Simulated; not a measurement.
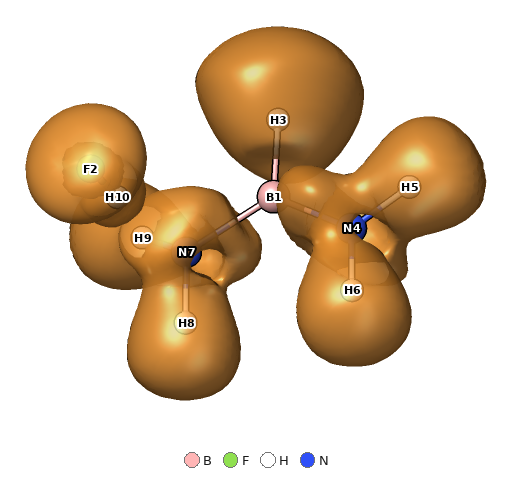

The picture shows: BH5N2···HF. Isosurface of the ELF at 0.75 (orange), seen from one side. Only the valence region is drawn (cores and ρ < 0.01 e/Å³ removed).

Level of theory: RHF/def2-SVP.

```xyz
10

B    -0.1341    0.5541   -0.4659
F    -0.3059    0.1550    2.7916
H     0.8991    0.0120   -0.7487
N    -1.3393    0.0600   -0.9821
H    -1.3748   -0.7687   -1.5363
H    -2.2396    0.4346   -0.7650
N    -0.0884    1.6764    0.4315
H    -0.8699    2.2996    0.5047
H     0.7799    2.1608    0.5460
H    -0.2098    0.6989    2.0622
```

Q: Where are the electrons localised?

A: The surface consists of one region around a hydrogen nucleus, one joined region spread over several atoms (F, H), in which their bonds and any lone pairs are merged and two joined regions spread over several atoms (H, N), in which their bonds and any lone pairs are merged.

Values along some short contacts:
N7···H10 (1.91 Å): the ELF dips to about 0.10 between them: by its geometry a hydrogen bond between the two molecules, with no shared pair. B–N (1.40 Å): the ELF peaks at about 0.95 between the atoms, as expected for a short, strongly polar bond.

Run time: the run behind this (10 atoms in its input) took 20 s on one thread of Arm Neoverse V1, with a peak memory of 0.14 GiB. Launch command: `dft run input.yaml --threads 1 --pin off --max-ram 2048MiB --backend cpu --events-out ev --progress --plain --runs-dir out`. The host was shared, and the program was a development build.
